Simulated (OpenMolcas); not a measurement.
**Run report: SiPH$_{6}$ (charge +1), single-point calculation (part 1 of 2)**

SiPH$_{6}$, charge +1, computed with HF/ANO-L-VTZP, UHF, PCM solvent ethanol (OpenMolcas 26.06).

The geometry comes from this level: GFN2-xTB.

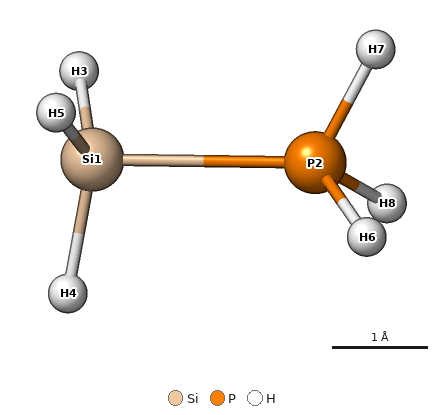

The structure (ball-and-stick view, seen at a tilt; atoms are numbered from 1 in the order of the input). Bond lengths as drawn: H–P 1.38 Å, H–Si 1.46 Å and P–Si 2.36 Å.

The input:
```
&GATEWAY
 Coord
 8
 bohr
 Si    -0.88998542     1.07028419    -2.07860425
 P      0.68976893    -0.83786677     1.62365269
 H     -0.17825787    -0.82650952    -3.95268344
 H     -3.56884227     1.25436241    -1.44197442
 H      0.55814951     3.41976178    -2.07301066
 H      0.39829758     0.43291736     3.87701881
 H      3.24103148    -1.34603302     1.73508984
 H     -0.25016194    -3.16691642     2.31051144
 Basis=ANO-L-VTZP
 Group=NoSym
 RF-Input
 PCM-Model
 Solvent=ethanol
 End of RF-Input

&SEWARD
 Medium

&SCF
 UHF
 Charge=1
 Iterations=50
 Scramble=0.2
 NoFermi
 PrOrbitals=1 1
```

Run on 1 thread of Intel Xeon @ 2.90GHz (Ice Lake), 64 GiB of memory available, shared host.

Launch command:
```bash
export MOLCAS_MEM=1860
pymolcas mol.inp > mol.log
```

Output:
```
--- Start Module: gateway ---

                                              &GATEWAY

                       available to each process: 1.9 GB of memory, 1 thread

++    Symmetry information:
      ---------------------

                    Character Table for C1

                             E
                    a        1  x, y, xy, Rz, z, xz, Ry, yz, Rx, I
--

++    Basis set information:
      ----------------------

      Basis set label: SI.ANO-L...5S4P2D1F.

      Electronic valence basis set:
      ------------------
      Associated Effective Charge  14.000000 au
      Associated Actual Charge     14.000000 au
      Nuclear Model: Point charge

      Shell  nPrim  nBasis  Cartesian Spherical Contaminant
         s      17       5        X
         p      12       4        X
         d       5       2                 X
         f       4       1                 X

      Basis set label: P.ANO-L...5S4P2D1F.

      Electronic valence basis set:
      ------------------
      Associated Effective Charge  15.000000 au
      Associated Actual Charge     15.000000 au
      Nuclear Model: Point charge

      Shell  nPrim  nBasis  Cartesian Spherical Contaminant
         s      17       5        X
         p      12       4        X
         d       5       2                 X
         f       4       1                 X

      Basis set label: H.ANO-L...3S2P1D.

      Electronic valence basis set:
      ------------------
      Associated Effective Charge   1.000000 au
      Associated Actual Charge      1.000000 au
      Nuclear Model: Point charge

      Shell  nPrim  nBasis  Cartesian Spherical Contaminant
         s       8       3        X
         p       4       2        X
         d       3       1                 X
--

++    Molecular structure info:
      -------------------------

                    ************************************************
                    **** Cartesian Coordinates / bohr, angstrom ****
                    ************************************************

     Center  Label                x              y              z                     x              y              z
        1      SI1             -0.889985       1.070284      -2.078604             -0.470960       0.566370      -1.099950
        2      P2               0.689769      -0.837867       1.623653              0.365010      -0.443380       0.859200
        3      H3              -0.178258      -0.826510      -3.952683             -0.094330      -0.437370      -2.091670
        4      H4              -3.568842       1.254362      -1.441974             -1.888550       0.663780      -0.763060
        5      H5               0.558150       3.419762      -2.073011              0.295360       1.809660      -1.096990
        6      H6               0.398298       0.432917       3.877019              0.210770       0.229090       2.051630
        7      H7               3.241031      -1.346033       1.735090              1.715080      -0.712290       0.918170
        8      H8              -0.250162      -3.166916       2.310511             -0.132380      -1.675860       1.222670

                    ***************************************
                    *    InterNuclear Distances / bohr    *
                    ***************************************

               1 SI1           2 P2            3 H3            4 H4            5 H5            6 H6
    1 SI1      0.000000
    2 P2       4.454590        0.000000
    3 H3       2.759811        5.643503        0.000000
    4 H4       2.759612        5.649005        4.704227        0.000000
    5 H5       2.759922        5.640039        4.701732        4.703108        0.000000
    6 H6       6.126610        2.603365        7.951277        6.686154        6.659553        0.000000
    7 H7       6.119490        2.603765        6.656742        7.951740        6.664254        3.979153
    8 H8       6.134132        2.603789        6.686575        6.681504        7.953173        3.979101

               7 H7            8 H8
    7 H7       0.000000
    8 H8       3.979341        0.000000

                    *******************************************
                    *    InterNuclear Distances / angstrom    *
                    *******************************************

               1 SI1           2 P2            3 H3            4 H4            5 H5            6 H6
    1 SI1      0.000000
    2 P2       2.357267        0.000000
    3 H3       1.460429        2.986413        0.000000
    4 H4       1.460324        2.989325        2.489370        0.000000
    5 H5       1.460488        2.984580        2.488050        2.488777        0.000000
    6 H6       3.242063        1.377641        4.207635        3.538160        3.524084        0.000000
    7 H7       3.238294        1.377853        3.522596        4.207880        3.526571        2.105677
    8 H8       3.246043        1.377866        3.538383        3.535700        4.208638        2.105650

               7 H7            8 H8
    7 H7       0.000000
    8 H8       2.105777        0.000000

                    **************************************
                    *    Valence Bond Angles / degree    *
                    **************************************
                          Atom centers                 Phi
                      3 H3       1 SI1      4 H4       116.93
                      3 H3       1 SI1      5 H5       116.82
                      4 H4       1 SI1      5 H5       116.88
                      6 H6       2 P2       7 H7        99.67
                      6 H6       2 P2       8 H8        99.66
                      7 H7       2 P2       8 H8        99.66
--

            Nuclear Potential Energy             97.14078445 au

--- Stop Module: gateway /rc=_RC_ALL_IS_WELL_ ---

--- Start Module: seward ---

                                              &SEWARD

                       available to each process: 1.9 GB of memory, 1 thread

               SEWARD will generate:
                  Multipole Moment integrals up to order  2
                  Kinetic Energy integrals
                  Nuclear Attraction integrals (point charge)
                  One-Electron Hamiltonian integrals
                  Velocity integrals
                  Reaction Field integrals (PCM)
                  Orbital angular momentum around ( -0.0513   0.0578  -0.1139 )
                  Velocity quadrupole around ( -0.0513   0.0578  -0.1139 )
                  Cholesky decomposed two-electron repulsion integrals
                   - CD Threshold:   1.00E-06

                   Integrals are discarded if absolute value <: 1.00E-40
                   Integral cutoff threshold is set to       <: 1.00E-40

            Nuclear Potential Energy             97.14078445 au

      Basis set specifications :
      Symmetry species         a
      Basis functions          152

--- Stop Module: seward /rc=_RC_ALL_IS_WELL_ ---
--- Module seward spent 52 seconds ---

--- Start Module: scf ---

                                                &SCF

                       available to each process: 1.9 GB of memory, 1 thread

++    Input section:
      --------------

      Header of the integral files:

      Cartesian coordinates in angstrom:
      -----------------------------------------------------
      No.  Label        X            Y            Z
      -----------------------------------------------------
       1   SI1       -0.47096000   0.56637000  -1.09995000
       2   P2         0.36501000  -0.44338000   0.85920000
       3   H3        -0.09433000  -0.43737000  -2.09167000
       4   H4        -1.88855000   0.66378000  -0.76306000
       5   H5         0.29536000   1.80966000  -1.09699000
       6   H6         0.21077000   0.22909000   2.05163000
       7   H7         1.71508000  -0.71229000   0.91817000
       8   H8        -0.13238000  -1.67586000   1.22267000
      -----------------------------------------------------
      Nuclear repulsion energy =   97.14078445
--

++    Orbital specifications:
      -----------------------

      Symmetry species               1
                                     a
      Frozen orbitals                0
      Occupied orbitals alpha       17
      Occupied orbitals beta        17
      Secondary orbitals alpha     135
      Secondary orbitals beta      135
      Deleted orbitals               0
      Total number of orbitals     152
      Number of basis functions    152
--

      Molecular charge                           1.000

      Polarizable Continuum Model (PCM) activated
      Solvent: ethanol
      Version: Dielectric
      Average area for surface element on the cavity boundary: 0.4000 angstrom^2
      Minimum radius for added spheres: 0.2000 angstrom
      Calculation type: equilibrium

++    Optimization specifications:
      ----------------------------

      SCF Algorithm: LK-Cholesky USCF
      LK screening threshold:                     4.50E-02
      Local-Exchange (LK) algorithm.
       - the density matrix is decomposed
      The actual AO density is used
      Number of density matrices in core                 5
      Maximum number of NDDO SCF iterations             50
      Maximum number of HF SCF iterations               50
      Threshold for SCF energy change             1.00E-09
      Threshold for density matrix                1.00E-04
      Threshold for Fock matrix                   1.50E-04
      Threshold for linear dependence             1.00E-09
      Threshold at which DIIS is turned on        1.50E-01
      Maximum depth in the DIIS procedure                5
      Maximum depth in the BFGS Hessian update          30
      Threshold at which QNR/C2DIIS is turned on  7.50E-02
      Threshold for Norm(delta) (QNR/C2DIIS)      1.00E-03
      All orbitals punched on: UHFORB
--

      Input vectors read from INPORB
      Orbital file label: *Guess orbitals
      Start orbitals are scrambled in order to introduce symmetry breaking

++ Convergence information
                               UHF SCF        iterations: Energy and convergence statistics

Iter     Tot. SCF        One-elec.       Two-elec.     Energy      Max Dij or  Max Fij      DNorm      TNorm      AccCon     Time
         Energy          Energy          Energy        Change      Delta Norm                                                in Sec.
   1  -632.614843283  -825.027028419   212.476423575   0.00E+00    4.52E-01*   1.28E-01*    7.70E+00   7.83E+01   None         2.
   2  -619.394181011  -798.841503990   199.511561418   1.32E+01*   2.40E-01*   4.31E-01*    4.57E+02   7.56E+01   EDIIS        2.
   3  -633.079817319  -836.324810818   223.309231938  -1.37E+01*   5.91E-02*   3.14E-02*    7.54E+00   8.04E+01   EDIIS        2.
   4  -633.100609363  -834.331824188   221.295453265  -2.08E-02*   1.65E-02*   6.10E-03*    7.52E+00   8.01E+01   c2DIIS       2.
   5  -633.102289516  -834.747347517   221.709296440  -1.68E-03*   2.95E-02*   3.11E-03*    7.52E+00   8.01E+01   QNRc2DIIS    2.
   6  -633.102531223  -834.681383189   221.643090406  -2.42E-04*   2.34E-02*   1.69E-03*    7.52E+00   8.01E+01   QNRc2DIIS    2.
   7  -633.102591770  -834.688911994   221.650558664  -6.05E-05*   4.22E-03*   4.02E-04*    7.52E+00   8.01E+01   QNRc2DIIS    2.
   8  -633.102595348  -834.681099047   221.642742138  -3.58E-06*   3.59E-03*   2.01E-04*    7.52E+00   8.01E+01   QNRc2DIIS    3.
   9  -633.102596523  -834.682609670   221.644251586  -1.17E-06*   9.03E-04    7.44E-05     7.52E+00   8.01E+01   QNRc2DIIS    2.
  10  -633.102596606  -834.683628613   221.645270447  -8.28E-08*   1.24E-04    9.02E-06     7.52E+00   8.01E+01   QNRc2DIIS    2.
  11  -633.102596608  -834.683561129   221.645202959  -2.78E-09*   7.60E-05    3.26E-06     7.52E+00   8.01E+01   QNRc2DIIS    2.
  12  -633.102596609  -834.683566824   221.645208654  -6.64E-10    1.99E-05    1.01E-06     7.52E+00   8.01E+01   QNRc2DIIS    2.

       Convergence after  12 Iterations
--

 *****************************************************************************************************************************
 *                                             SCF/KS-DFT Program, Final results                                             *
 *                                                       Final Results                                                       *
 *****************************************************************************************************************************

::    Total SCF energy                               -633.1025966090
      One-electron energy                            -834.6835668239
      Two-electron energy                             221.6452086540
      Nuclear repulsion energy                        -20.0642384391
      Kinetic energy (interpolated)                   633.0371917920
      Virial theorem                                    1.0001033191
      Total spin, S(S+1)                                0.0000000001
      Total spin, S                                     0.0000000001
      Max non-diagonal density matrix element           0.0000043284
      Max non-diagonal Fock matrix element              0.0000008312

      All orbitals with orbital energies smaller than  E(LUMO)+0.5 are printed

++    Molecular orbitals:
      -------------------

      Title: UHF orbitals (alpha)

      Molecular orbitals for symmetry species 1: a

          Orbital            1         2         3         4         5         6         7         8         9        10
          Energy          -80.0073  -68.7680   -7.5548   -6.1214   -5.4497   -5.4497   -5.4486   -4.2281   -4.2258   -4.2258
          Occ. No.          1.0000    1.0000    1.0000    1.0000    1.0000    1.0000    1.0000    1.0000    1.0000    1.0000

          Orbital           11        12        13        14        15        16        17        18        19        20
          Energy           -0.9323   -0.7062   -0.5936   -0.5934   -0.4762   -0.4595   -0.4561    0.0395    0.0621    0.0674
          Occ. No.          1.0000    1.0000    1.0000    1.0000    1.0000    1.0000    1.0000    0.0000    0.0000    0.0000

          Orbital           21        22        23        24        25        26        27        28        29        30
          Energy            0.0674    0.0906    0.0909    0.0999    0.1122    0.1127    0.1206    0.1214    0.1417    0.1709
          Occ. No.          0.0000    0.0000    0.0000    0.0000    0.0000    0.0000    0.0000    0.0000    0.0000    0.0000

          Orbital           31        32        33        34        35        36        37        38        39        40
          Energy            0.2002    0.2005    0.2408    0.2409    0.2436    0.2649    0.2707    0.2719    0.3199    0.3204
          Occ. No.          0.0000    0.0000    0.0000    0.0000    0.0000    0.0000    0.0000    0.0000    0.0000    0.0000

          Orbital           41        42        43        44        45        46        47        48        49        50
          Energy            0.3431    0.3576    0.3989    0.4000    0.4078    0.4079    0.4108    0.4498    0.4514    0.4834
          Occ. No.          0.0000    0.0000    0.0000    0.0000    0.0000    0.0000    0.0000    0.0000    0.0000    0.0000

          Orbital           51        52        53
          Energy            0.4926    0.5320    0.5337
          Occ. No.          0.0000    0.0000    0.0000

--

++    Static properties:
      ------------------

      LoProp Charges per center

                   SI1      P2       H3       H4       H5       H6       H7       H8
      Nuclear     14.0000  15.0000   1.0000   1.0000   1.0000   1.0000   1.0000   1.0000
      Electronic -13.5295 -14.5080  -1.0172  -0.9915  -0.9998  -0.9843  -0.9850  -0.9849

      Total        0.4705   0.4920  -0.0172   0.0085   0.0002   0.0157   0.0150   0.0151
--

      All orbitals with orbital energies smaller than  E(LUMO)+0.5 are printed

++    Molecular orbitals:
      -------------------

      Title: UHF orbitals (beta)

      Molecular orbitals for symmetry species 1: a

          Orbital            1         2         3         4         5         6         7         8         9        10
          Energy          -80.0073  -68.7680   -7.5548   -6.1214   -5.4497   -5.4497   -5.4486   -4.2281   -4.2258   -4.2258
          Occ. No.          1.0000    1.0000    1.0000    1.0000    1.0000    1.0000    1.0000    1.0000    1.0000    1.0000

          Orbital           11        12        13        14        15        16        17        18        19        20
          Energy           -0.9323   -0.7062   -0.5936   -0.5934   -0.4762   -0.4595   -0.4561    0.0395    0.0621    0.0674
          Occ. No.          1.0000    1.0000    1.0000    1.0000    1.0000    1.0000    1.0000    0.0000    0.0000    0.0000

          Orbital           21        22        23        24        25        26        27        28        29        30
          Energy            0.0674    0.0906    0.0909    0.0999    0.1122    0.1127    0.1206    0.1214    0.1417    0.1709
          Occ. No.          0.0000    0.0000    0.0000    0.0000    0.0000    0.0000    0.0000    0.0000    0.0000    0.0000
```

Timing: the OpenMolcas run behind this (8 atoms in its input) took 81 s of wall time on one thread of Intel Xeon Platinum 8375C (Ice Lake). The machine was shared with other jobs, which can slow a run.
